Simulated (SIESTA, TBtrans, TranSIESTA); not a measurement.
# Green-function transport: 2 W atoms in a Cr chain, part 2 of 4

How does 2 W atoms in a Cr chain carry current as the voltage rises? The current runs along the third cell vector; the first and last atoms are layers of the leads.

SIESTA 5.4.2, TranSIESTA 5.4.2 and TBtrans 5.4.2; LDA, numerical atomic orbitals (SZP), PseudoDojo norm-conserving files converted to PSML; Green functions with half-infinite leads (the session's first sound run).

So far. Step 2 (Bulk run of the lead): SIESTA lists orbital radii in bohr. The longest on the lead's atoms, 7.43 bohr, is 3.93 Å, so two such orbitals overlap up to 7.86 Å; the nearest atoms of layers two apart are 12.00 Å apart. The projectors of the pseudopotentials let the Hamiltonian reach a little farther than the overlap.

**3. Self-consistent junction, 0 V**

This step: LDA, numerical atomic orbitals (SZP), PseudoDojo norm-conserving files converted to PSML; open system by non-equilibrium Green functions (TranSIESTA 5.4.2).

The scattering region is made self-consistent with the leads attached; the density comes from a contour in the complex plane, and the charge is free to flow in or out.

DEV.fdf

```
SystemLabel DEV
NumberOfAtoms 14
NumberOfSpecies 2
%block ChemicalSpeciesLabel
  1 24 Cr
  2 74 W
%endblock ChemicalSpeciesLabel
LatticeConstant 1.0 Ang
%block LatticeVectors
  9.000000 0.000000 0.000000
  0.000000 9.000000 0.000000
  0.000000 0.000000 33.174000
%endblock LatticeVectors
AtomicCoordinatesFormat Ang
%block AtomicCoordinatesAndAtomicSpecies
  4.500000 4.500000 1.200000 1
  4.500000 4.500000 3.600000 1
  4.500000 4.500000 6.000000 1
  4.500000 4.500000 8.400000 1
  4.500000 4.500000 10.800000 1
  4.500000 4.500000 13.200000 1
  4.500000 4.500000 15.462000 2
  4.500000 4.500000 17.712000 2
  4.500000 4.500000 19.974000 1
  4.500000 4.500000 22.374000 1
  4.500000 4.500000 24.774000 1
  4.500000 4.500000 27.174000 1
  4.500000 4.500000 29.574000 1
  4.500000 4.500000 31.974000 1
%endblock AtomicCoordinatesAndAtomicSpecies
%block DM.InitSpin
  1 4.00
  2 4.00
  3 4.00
  4 4.00
  5 4.00
  6 4.00
  9 4.00
  10 4.00
  11 4.00
  12 4.00
  13 4.00
  14 4.00
%endblock DM.InitSpin
XC.Functional LDA
XC.Authors PW92
PAO.BasisSize SZP
PAO.EnergyShift 0.01 Ry
PAO.SplitNorm 0.15
Mesh.Cutoff 300 Ry
ElectronicTemperature 300 K
Spin polarized
MaxSCFIterations 200
SCF.MustConverge true
SCF.DM.Tolerance 0.002
SCF.H.Tolerance 0.03 eV
TS.SCF.DM.Tolerance 0.0001
TS.SCF.H.Tolerance 2.205e-04 Ry
SCF.Mixer.Method Pulay
SCF.Mixer.Weight 0.05
SCF.Mixer.History 10
WriteMullikenPop 1
%block kgrid.MonkhorstPack
  1 0 0 0.0
  0 1 0 0.0
  0 0 5 0.0
%endblock kgrid.MonkhorstPack
%block TS.Elecs
  Left
  Right
%endblock TS.Elecs
%block TS.Elec.Left
  HS ELEC.TSHS
  DM-init bulk
  chemical-potential Left
  semi-inf-direction -A3
  electrode-position 1
  bulk true
  Eta 0.0001 eV
  Out-of-core true
  tbt.Out-of-core false
%endblock TS.Elec.Left
%block TS.Elec.Right
  HS ELEC.TSHS
  DM-init bulk
  chemical-potential Right
  semi-inf-direction +A3
  electrode-position end -1
  bulk true
  Eta 0.0001 eV
  Out-of-core true
  tbt.Out-of-core false
%endblock TS.Elec.Right
%block TS.ChemPots
  Left
  Right
%endblock TS.ChemPots
%block TS.ChemPot.Left
  mu V/2
  contour.eq
    begin
      C-Left
      T-Left
    end
%endblock TS.ChemPot.Left
%block TS.Contour.C-Left
  part circle
  from -100.0 eV + V/2 to -10 kT + V/2
  points 40
  method g-legendre
%endblock TS.Contour.C-Left
%block TS.Contour.T-Left
  part tail
  from prev to inf
  points 10
  method g-fermi
%endblock TS.Contour.T-Left
%block TS.ChemPot.Right
  mu -V/2
  contour.eq
    begin
      C-Right
      T-Right
    end
%endblock TS.ChemPot.Right
%block TS.Contour.C-Right
  part circle
  from -100.0 eV - V/2 to -10 kT - V/2
  points 40
  method g-legendre
%endblock TS.Contour.C-Right
%block TS.Contour.T-Right
  part tail
  from prev to inf
  points 10
  method g-fermi
%endblock TS.Contour.T-Right
TS.Elecs.Neglect.Principal true
TS.Contours.Eq.Pole 2.5 eV
%block TS.Contours.nEq
  neq
%endblock TS.Contours.nEq
%block TS.Contour.nEq.neq
  part line
  from -|V|/2 - 5 kT to |V|/2 + 5 kT
  delta 0.02 eV
  method mid-rule
%endblock TS.Contour.nEq.neq
SaveElectrostaticPotential true
DM.UseSaveDM true
SolutionMethod transiesta
TS.Voltage 0 eV
TS.SCF.dQ.Converge false
TS.Contours.nEq.Eta 0.005 eV
```

Command:

```console
$ OMP_NUM_THREADS=1 mpirun -n 4 siesta DEV.fdf > main.scf0.out
```

What it wrote:

```text
[set-up: chosen lines alone; mixer, timer, moment and ruler lines and repeats of a warning are left out throughout]
                           *  WELCOME TO SIESTA  *
reinit: Reading from file DEV.fdf
reinit: System Label: DEV
Semicore shell(s) with  8 electrons included in the valence for Cr
Semicore shell(s) with  8 electrons included in the valence for W
# WARNING: This information might be incomplete!
siesta: System type = chain
initatomlists: Number of atoms, orbitals, and projectors:     14   182   280
redata: Spin configuration                          = collinear
redata: Mesh Cutoff                                 =   300.0000 Ry
redata: Max. number of SCF Iter                     =      200
Total number of electrons:   196.000000
siesta: k-grid: Number of k-points = 3
ts: Voltage                                         =    0.0000 Volts
ts: Electronic temperature                          =  300.000000 K
ts: Solution method                                 =    BTD
ts:           >> Electrodes <<
ts: >> Left
ts:   Semi-infinite direction for electrode         = negative wrt. E3
ts:   Chemical shift                                =    0.000000 eV
ts:   Electronic temperature                        =  300.000000 K
ts:   Bulk H, S in electrode region                 =    T
ts: >> Right
ts:   Semi-infinite direction for electrode         = positive wrt. E3
ts:   Chemical shift                                =    0.000000 eV
ts:   Electronic temperature                        =  300.000000 K
ts:   Bulk H, S in electrode region                 =    T
ts:            >> Residual contour <<
ts:    Number of poles                              =   16
ts:          >> Equilibrium contour <<
 Left principal cell is perfect!
 Right principal cell is perfect!
Attempting to read DM, EDM from TSDE file... Failed...
Attempting to read DM from file... Failed...
transiesta: Initialization run using siesta
InitMesh: MESH = 96 x 96 x 360 = 3317760
InitMesh: Mesh cutoff (required, used) =   300.000   314.456 Ry
[...]
iscf     Eharris(eV)        E_KS(eV)     FreeEng(eV)     dDmax    Ef(eV) dHmax(eV)
   scf:    1   -30583.767838   -32263.276130   -32263.393023  0.770137 -0.286273136.709697
   scf:    2   -21368.957210   -29826.277737   -29826.322479  0.986045  0.356975334.193775
   scf:    3   -33846.408238   -32775.717931   -32775.863264  0.925378 -0.746844 99.939766
   scf:    4   -32814.300649   -32913.449274   -32913.523650  0.654283 -0.983357 67.848210
   scf:    5   -33066.426400   -33012.534027   -33012.615401  0.430290 -1.392624 44.729251
   scf:    6   -33030.112974   -33042.519144   -33042.615832  0.458316 -2.033680 31.857967
   scf:    7   -33088.434083   -33078.455389   -33078.531817  0.179251 -3.179051  8.391627
   scf:    8   -33074.949510   -33082.693524   -33082.760357  0.180326 -3.350715 11.320760
   scf:    9   -33086.545467   -33085.443790   -33085.501032  0.054046 -3.431591  2.874199
   scf:   10   -33084.907502   -33085.436986   -33085.504683  0.063508 -3.484284  2.604520
   scf:   11   -33084.106483   -33085.185723   -33085.254338  0.056668 -3.488054  4.023363
   scf:   12   -33082.642592   -33084.686391   -33084.730103  0.100724 -3.359033  4.359433
   scf:   13   -33085.897495   -33085.518404   -33085.575611  0.044340 -3.402041  2.241812
   scf:   14   -33085.496901   -33085.684744   -33085.745001  0.020086 -3.369315  2.608274
   scf:   15   -33085.744699   -33085.751660   -33085.813935  0.012595 -3.359590  2.097560
   scf:   16   -33074.799816   -33081.846566   -33081.920929  0.137572 -3.423090 12.219048
   scf:   17   -33087.021171   -33085.804505   -33085.867382  0.128042 -3.376342  2.425734
   scf:   18   -33085.448742   -33085.655014   -33085.717062  0.012778 -3.375767  3.403096
   scf:   19   -33086.051787   -33085.968614   -33086.024313  0.031690 -3.356670  0.509574
   scf:   20   -33085.927483   -33085.967154   -33086.017978  0.016760 -3.349437  0.817431
   scf:   21   -33085.965680   -33085.966877   -33086.016085  0.003342 -3.353271  0.826808
   scf:   22   -33085.971612   -33085.969247   -33086.016696  0.003960 -3.353163  0.856746
   scf:   23   -33085.999173   -33085.988604   -33086.034908  0.005644 -3.362112  0.288813
   scf:   24   -33085.990586   -33085.989703   -33086.035920  0.001042 -3.363568  0.214762
[... further lines left out ...]
ts-q:    83.368    55.359     0.635    55.359     0.635 -0.208E-02  0.546E+02
ts-scf:    6   -40117.534618   -40117.561281   -40117.561281  0.000761 -3.365555  0.035624
ts-q:    83.362    55.359     0.635    55.359     0.635 -0.101E-01  0.546E+02
ts-scf:    7   -40117.426291   -40117.494296   -40117.494296  0.001139 -3.365555  0.063436
ts-q:    83.419    55.359     0.635    55.359     0.635  0.483E-01  0.547E+02
ts-scf:    8   -40117.915037   -40117.712815   -40117.712815  0.008110 -3.365555  0.672451
ts-q:    83.364    55.359     0.635    55.359     0.635 -0.603E-02  0.547E+02
ts-scf:    9   -40117.390078   -40117.559218   -40117.559218  0.007909 -3.365555  0.010443
ts-q:    83.358    55.359     0.635    55.359     0.635 -0.122E-01  0.547E+02
ts-scf:   10   -40117.493714   -40117.526922   -40117.526922  0.001215 -3.365555  0.084973
ts-q:    83.367    55.359     0.635    55.359     0.635 -0.301E-02  0.547E+02
ts-scf:   11   -40117.569031   -40117.547766   -40117.547766  0.001653 -3.365555  0.041135
ts-q:    83.363    55.359     0.635    55.359     0.635 -0.740E-02  0.547E+02
ts-scf:   12   -40117.511481   -40117.529881   -40117.529881  0.000720 -3.365555  0.017874
ts-q:    83.365    55.359     0.635    55.359     0.635 -0.558E-02  0.547E+02
ts-scf:   13   -40117.541529   -40117.535627   -40117.535627  0.000295 -3.365555  0.008099
ts-q:    83.365    55.359     0.635    55.359     0.635 -0.562E-02  0.547E+02
ts-scf:   14   -40117.538766   -40117.537197   -40117.537197  0.000651 -3.365555  0.007320
ts-q:    83.364    55.359     0.635    55.359     0.635 -0.630E-02  0.547E+02
ts-scf:   15   -40117.532604   -40117.534934   -40117.534934  0.000105 -3.365555  0.001282
ts-q:    83.364    55.359     0.635    55.359     0.635 -0.627E-02  0.547E+02
ts-scf:   16   -40117.534438   -40117.534684   -40117.534684  0.000242 -3.365555  0.001080
ts-q:    83.364    55.359     0.635    55.359     0.635 -0.625E-02  0.547E+02
ts-scf:   17   -40117.534741   -40117.534711   -40117.534711  0.000026 -3.365555  0.000843
SCF Convergence by DM+H criterion
max |DM_out - DM_in|         :     0.0000262658
max |H_out - H_in|      (eV) :     0.0008427696
     Q(TS) - Q(dev)          :    -0.0062450643
SCF cycle converged after 17 iterations
[...]
siesta: E_KS(eV) =           -33086.0650
[...]
Max    2.613303    constrained
[...]
Max    2.613303    constrained
[...]
transiesta: Charge distribution, target =    196.00000
Total charge                  [Q]  :    125.33396     70.65979    195.99375
Device                        [D]  :     48.81844     34.54574
Left                          [E1] :    37.62498     17.73428
Left                 / device [C1] :     0.42426      0.21090
Right                         [E2] :    37.62498     17.73428
Right                / device [C2] :     0.42426      0.21090
Other                         [O]  :      0.41705      0.22369
Excess charge                [dQ]  : -6.24506E-03
[...]
siesta: Final energy (eV):
siesta:  Band Struct. =   -6224.749924
siesta:       Kinetic =   13991.146881
siesta:       Hartree =   25481.353133
siesta:         Edftu =       0.000000
siesta:       Eso     =       0.000000
siesta:    Ext. field =       0.000000
siesta:         Exch. =   -4742.287004
siesta:         Corr. =    -423.788665
siesta:     Bulk bias =       0.000000
siesta:   Exch.-corr. =   -5166.075669
siesta:  Ion-electron =  -66175.389862
siesta:       Ion-ion =   -1217.099460
siesta:       Ekinion =       0.000000
siesta: D3 dispersion =       0.000000
siesta:         Total =  -33086.064978
ts:         E-dN  =       0.000000
ts:     Band Stru =   -2658.041992
ts:       Kinetic =    5401.597832
ts:      Ion-elec =  -64617.310547
ts:         Total =  -40117.534711
siesta:         Fermi =      -3.365555
siesta: Atomic forces (eV/Ang):
siesta:      1    0.000000    0.000000   -0.002420
siesta:      2    0.000000    0.000000    0.001051
siesta:      3    0.000000    0.000000   -0.080854
siesta:      4    0.000000   -0.000000    0.234798
siesta:      5   -0.000000    0.000000    0.706961
siesta:      6   -0.000000    0.000000    2.613293
siesta:      7    0.000000   -0.000000   -2.106918
siesta:      8   -0.000000   -0.000000    2.106927
siesta:      9    0.000000    0.000000   -2.613303
siesta:     10    0.000000    0.000000   -0.707000
siesta:     11    0.000000    0.000000   -0.234764
siesta:     12    0.000000    0.000000    0.080865
siesta:     13    0.000000    0.000000   -0.001054
siesta:     14    0.000000    0.000000    0.002417
siesta: ----------------------------------------
siesta:    Tot    0.000000    0.000000   -0.000000
[...]
WARNING: BASIS_ENTHALPY and BASIS_HARRIS_ENTHALPY files are deprecated. They will be removed in future releases.
[...]
Mulliken Atomic Populations:
Atom #   charge [q] valence [e]      Sz [e]  Species
     1    -0.000000   14.000000    5.021014  Cr
     2     0.000000   14.000000    5.021014  Cr
     3     0.001172   13.998828    5.021568  Cr
     4     0.001616   13.998384    5.030461  Cr
     5    -0.014802   14.014802    4.900240  Cr
     6    -0.330529   14.330529    3.497299  Cr
     7     0.345664   13.654336   -1.154513  W
     8     0.345663   13.654337   -1.154513  W
     9    -0.330524   14.330524    3.497298  Cr
    10    -0.014806   14.014806    4.900246  Cr
    11     0.001619   13.998381    5.030459  Cr
    12     0.001172   13.998828    5.021568  Cr
    13     0.000000   14.000000    5.021014  Cr
    14     0.000000   14.000000    5.021014  Cr
-------------------------------------------
 Total     0.006245               54.674168
[...]
dhscf: Vacuum level (max, mean) =    0.052914    0.034876 eV
[...]
Job completed
Job completed
```

It took 30 s on 4 MPI ranks of Arm Neoverse V1, shared host; peak memory 1.2 GiB.

Numbers from this step:

```
orbitals                         : 182
excess charge of the open region : -0.00625 e
```

Mulliken moment by atom:

| atom | Mulliken moment (μB) |
| --- | --- |
| Cr1 | 5.02 |
| Cr2 | 5.02 |
| Cr3 | 5.02 |
| Cr4 | 5.03 |
| Cr5 | 4.90 |
| Cr6 | 3.50 |
| W7 | -1.15 |
| W8 | -1.15 |
| Cr9 | 3.50 |
| Cr10 | 4.90 |
| Cr11 | 5.03 |
| Cr12 | 5.02 |
| Cr13 | 5.02 |
| Cr14 | 5.02 |

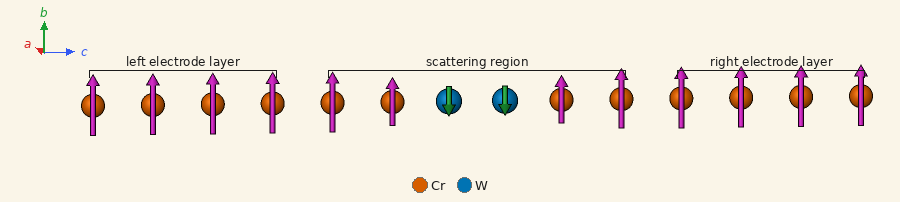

Mulliken moment as arrows, the longest 5.03 μB. Up and down stand for the sign. Arrows give size and sign along the axis of quantisation, drawn up and down the page. Each arrow also spans its atom, so small moments look longer than they are. The two directions have two colours.

The open region is not held to a fixed charge; it ends 0.0063 electron under neutrality, which is small. The largest force on an atom between the electrode layers and over 3 Å from them is 2.6 eV/Å, so this geometry lies well off its minimum at this level.

**4. Transmission at zero bias**

This step: LDA, numerical atomic orbitals (SZP), PseudoDojo norm-conserving files converted to PSML; open system by non-equilibrium Green functions (TBtrans 5.4.2).

T(E) comes from the Green function of the saved Hamiltonian with both leads attached, energy by energy.

TBT.fdf

```
TS.Voltage 0 eV
%block TBT.k
  1 0 0 0.0
  0 1 0 0.0
  0 0 1 0.0
%endblock TBT.k
%block TBT.Contour.line
  from -2.0125 eV to 2.0125 eV
  delta 0.025 eV
  method mid-rule
%endblock TBT.Contour.line
TBT.T.Bulk true
TBT.DOS.Gf true
TBT.T.Eig 3
TBT.Elecs.Eta 0.0001 eV
TBT.DOS.A true
TBT.Current.Orb true
%include DEV.fdf
```

Command:

```console
$ OMP_NUM_THREADS=1 mpirun -n 4 tbtrans TBT.fdf > main.tbt0.out
```

What it wrote:

```text
[set-up: chosen lines alone; mixer, timer, moment and ruler lines and repeats of a warning are left out throughout]
                           *  WELCOME TO TBtrans  *
reinit: Reading from file TBT.fdf
reinit: System Label: DEV
tbt: Number of transport k-points = 1
tbt: Electronic temperature (reference)             =  300.0000 K
tbt: No applied bias
tbt:           >> Electrodes <<
tbt: >> Left
tbt:   Chemical shift                               =    0.000000 eV
tbt:   Electronic temperature                       =  300.000000 K
tbt:   Electrode self-energy imaginary Eta          =  0.1000E-03 eV
tbt: >> Right
tbt:   Chemical shift                               =    0.000000 eV
tbt:   Electronic temperature                       =  300.000000 K
tbt:   Electrode self-energy imaginary Eta          =  0.1000E-03 eV
ts:              >> TBtrans contour <<
 Left principal cell is perfect!
 Right principal cell is perfect!
Region (6): [A]-device
  [ 5 -- 10 ]
  [ 1 -- 4 ]
  [ 5 -- 7 ]
  [ 11 -- 14 ]
  [ 8 -- 10 ]
Region (3): [TRI] device region
tbt: [memory] sum of electrode and sparse: 645.805 kB
tbt: Estimated file size of DEV.TBT_UP.nc: 2.929 MB
[...]
Currents (ensure entire Fermi function window):
Left -> Right, V [V] / I [A]:  0.00000     V /  0.00000     A
Left -> Right, V [V] / P [W]:  0.00000     V /  0.00000     W
[...]
tbt: Estimated file size of DEV.TBT_DN.nc: 2.929 MB
[...]
Currents (ensure entire Fermi function window):
Left -> Right, V [V] / I [A]:  0.00000     V /  0.00000     A
Left -> Right, V [V] / P [W]:  0.00000     V /  0.00000     W
```

Wall time 2.2 s (4 MPI ranks); peak memory 0.19 GiB.

Numbers from this step:

* transmission of spin up: 2.714
* transmission of spin down: 0.3392
* open channels, spin up: 2.998
* open channels, spin down: 0.9997
* conductance: 1.484 G₀
* thermopower: 4.967 μV/K

Each spin. Transmission against energy, zero at the Fermi level:

| energy (eV) | up | down |
| --- | --- | --- |
| -2.000 | 3.26 | 0.992 |
| -1.800 | 3.68 | 0.996 |
| -1.600 | 3.82 | 1.000 |
| -1.400 | 3.91 | 0.997 |
| -1.200 | 3.94 | 0.983 |
| -1.000 | 3.99 | 0.949 |
| -0.800 | 4.75 | 0.874 |
| -0.775 | 4.80 | 0.859 |
| -0.600 | 3.51 | 0.700 |
| -0.400 | 3.32 | 0.329 |
| -0.200 | 2.95 | 1.3e-4 |
| 0.000 | 2.71 | 0.339 |
| 0.175 | 2.53 | 0.676 |
| 0.200 | 2.49 | 0.711 |
| 0.400 | 0.835 | 0.899 |
| 0.600 | 0.818 | 0.983 |
| 0.800 | 0.736 | 2.95 |
| 1.000 | 2.58 | 3.73 |
| 1.025 | 2.56 | 3.73 |
| 1.200 | 2.07 | 3.70 |
| 1.400 | 1.41 | 3.62 |
| 1.600 | 0.902 | 3.47 |
| 1.800 | 0.596 | 3.02 |
| 2.000 | 0.431 | 2.01 |

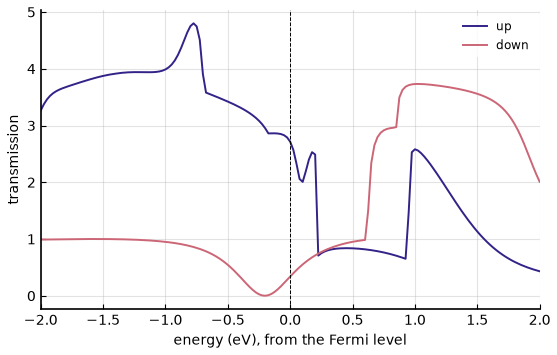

Transmission against energy.

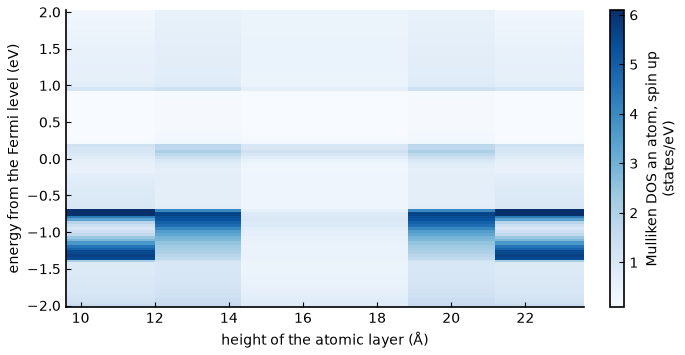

Mulliken DOS an atom, spin up over height of the atomic layer and energy from the Fermi level.

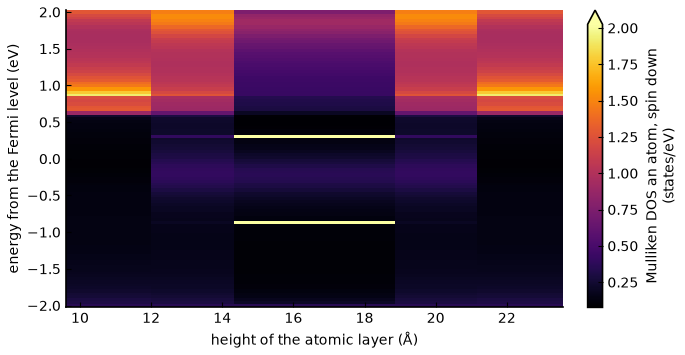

Mulliken DOS an atom, spin down over height of the atomic layer and energy from the Fermi level.

Each spin. Table of open channels of the lead by energy, zero at the Fermi level:

| energy (eV) | up | down |
| --- | --- | --- |
| -2.0000 | 4.00 | 0.999 |
| -1.7500 | 4.00 | 0.999 |
| -1.5000 | 4.00 | 1.000 |
| -1.2500 | 5.99 | 1.000 |
| -1.0000 | 5.99 | 1.000 |
| -0.7500 | 5.99 | 1.000 |
| -0.5000 | 4.00 | 1.000 |
| -0.2500 | 4.00 | 1.000 |
| 0.0000 | 3.00 | 1.000 |
| 0.2500 | 1.000 | 1.000 |
| 0.5000 | 1.000 | 1.000 |
| 0.7500 | 1.000 | 3.00 |
| 1.0000 | 3.00 | 4.00 |
| 1.2500 | 3.00 | 4.00 |
| 1.5000 | 3.00 | 4.00 |
| 1.7500 | 3.00 | 4.00 |
| 2.0000 | 3.00 | 4.00 |

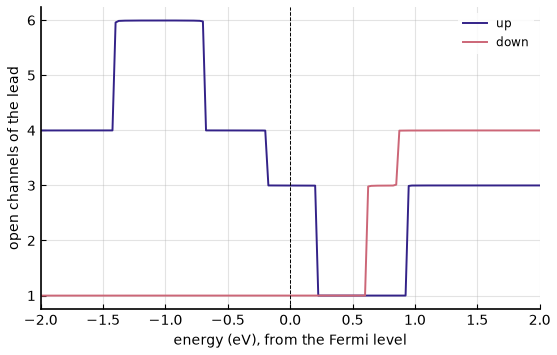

Open channels of the lead, plotted against energy.

The density of states has structure finer than the step of the table below, so its rows give means over 0.25 eV, whole bins alone (the curve runs from -2 to 2 eV). Peaks (eV: height): up -1.300: 16.2, -0.725: 27.3, 0.200: 11.3, 1.250: 31.1; down -0.875: 4.72, -0.400: 11.6, 0.300: 7.59, 0.875: 7.20.

Each spin; device region. Table of density of states by energy, zero at the Fermi level; means over each step; values in states/eV:

| energy (eV) | up | down |
| --- | --- | --- |
| -1.75 | 5.48 | 1.11 |
| -1.50 | 5.56 | 0.893 |
| -1.25 | 15.0 | 0.814 |
| -1.00 | 12.2 | 1.01 |
| -0.75 | 17.4 | 1.12 |
| -0.50 | 3.96 | 2.26 |
| -0.25 | 3.48 | 1.66 |
| 0.00 | 5.70 | 1.34 |
| 0.25 | 3.82 | 1.64 |
| 0.50 | 0.758 | 1.06 |
| 0.75 | 0.753 | 5.08 |
| 1.00 | 3.43 | 6.03 |
| 1.25 | 6.36 | 5.21 |
| 1.50 | 3.41 | 5.29 |
| 1.75 | 2.99 | 6.21 |

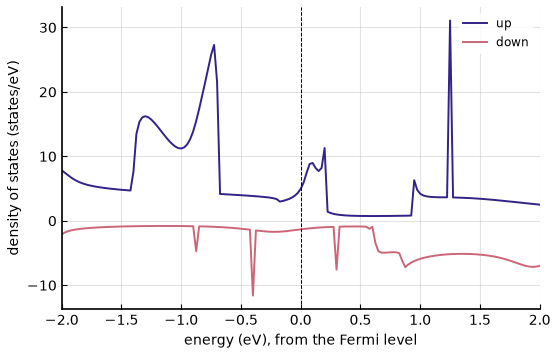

Density of states, plotted against energy. Down spins are drawn negative.

The eigenchannel transmission by energy, zero at the Fermi level:

| energy (eV) | channel 1 up | channel 2 up | channel 3 up | channel 1 down | channel 2 down | channel 3 down |
| --- | --- | --- | --- | --- | --- | --- |
| -2.000 | 0.896 | 0.812 | 0.812 | 0.992 | 1.1e-11 | 0 |
| -1.500 | 1.000 | 0.997 | 0.997 | 0.999 | 1.2e-12 | 0 |
| -1.000 | 0.986 | 0.954 | 0.954 | 0.949 | 1.2e-12 | 1.4e-14 |
| -0.500 | 0.996 | 0.914 | 0.914 | 0.544 | 4.3e-12 | 3.6e-12 |
| 0.000 | 0.974 | 0.974 | 0.765 | 0.339 | 1.7e-11 | 8.9e-12 |
| 0.500 | 0.836 | 5.7e-9 | 5.7e-9 | 0.951 | 3.5e-8 | 3.5e-8 |
| 1.000 | 0.997 | 0.997 | 0.586 | 0.990 | 0.990 | 0.938 |
| 1.500 | 0.527 | 0.527 | 0.0780 | 0.999 | 0.918 | 0.918 |
| 2.000 | 0.202 | 0.202 | 0.0276 | 0.996 | 0.644 | 0.185 |

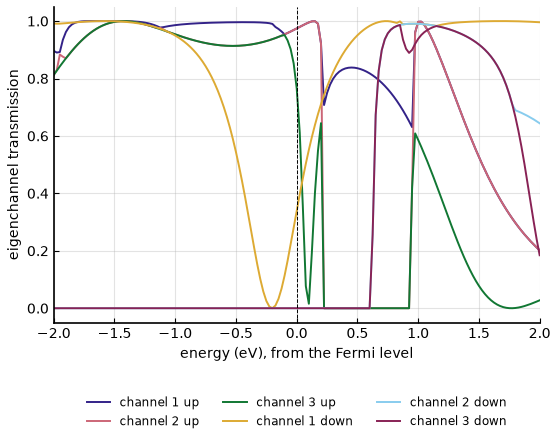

Eigenchannel transmission against energy.

The conductance is 1.48 G0. The largest eigenchannels at the Fermi level pass 0.97, 0.97, 0.77 and 0.34. By hand: With G0 = 2e²/h = 77.48 µS, G = 1.48 × 77.48 µS = 115 µS, a resistance of 8.70 kΩ. The shot noise follows from the channels: F = ΣT(1 − T)/ΣT = 0.454 / 3.05 = 0.15.

(Part 2 of 4 ends here.)

[Logs are printed without paths, hosts, clocks, repeated set-up lines and the standing remarks that a program may print on its own settings, such as how far it seeks lower states.]

[Hosts, paths, dates, database ids (printed as entryN), source tags and the programs' standing remarks are cut or masked in the printed files.]

[The hand estimate by Mott's formula is printed only where it lies within 25 % of the full integral.]
